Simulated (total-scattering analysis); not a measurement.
# Which pairs make the peaks of G(r)? The case of disordered B₂O₃

The sample is disordered B₂O₃ at 1500 K, 70 atoms in a periodic box. The method: ab initio molecular dynamics, DFT, PBE, plane waves, PAW, Langevin thermostat, no spin, fixed volume, run in the unnamed code. The density is 1.49 g/cm³, the mean pressure −3.0 GPa. All curves are averages over 0.7 ps. That is long enough for bond lengths and angles, too short for slow changes of the network. It starts from the last frame of a classical run.

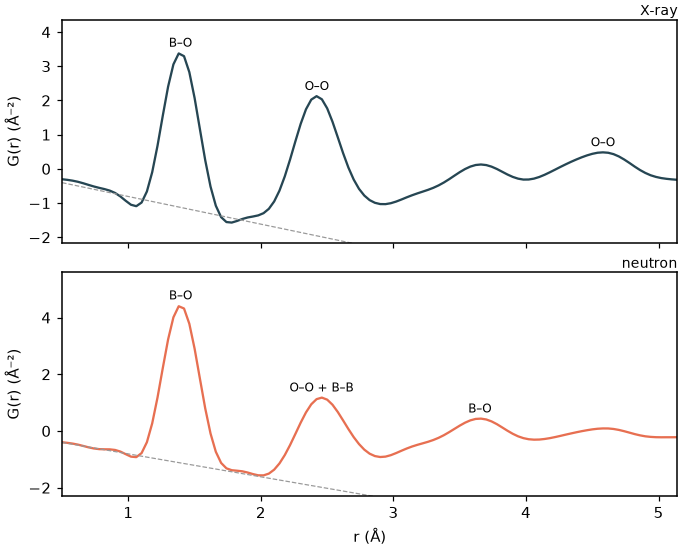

In the X-ray curve the peak at 1.39 Å comes mainly from B–O pairs, that at 2.42 Å from O–O pairs and that at 4.58 Å from O–O pairs. In the neutron curve the peak at 1.39 Å comes mainly from B–O pairs, that at 2.46 Å from O–O and B–B pairs together and that at 3.65 Å from B–O pairs. X-rays bring out O–O (50 % of their weight at Q = 0, 32 % for neutrons), neutrons B–B (19 % against 9 %). For neutrons the sample is taken to hold ¹¹B alone, not the natural mixture. At small r no two atoms meet, and G(r) follows −4πρ₀r (dashed) with ρ₀ = 0.0644 atoms per Å³. Measured curves are checked by that slope. The curves include the broadening of a measurement up to Q = 20 Å⁻¹ with a Lorch window.

Values given without a source come from calculations.

Cost of the run (unnamed code, dynamics of 966 steps, PBE, B2O3, 70 atoms, k-mesh 1×1×1, cutoff 420 eV): 65 min of wall time on 4 threads of Arm Neoverse V2, shared host.
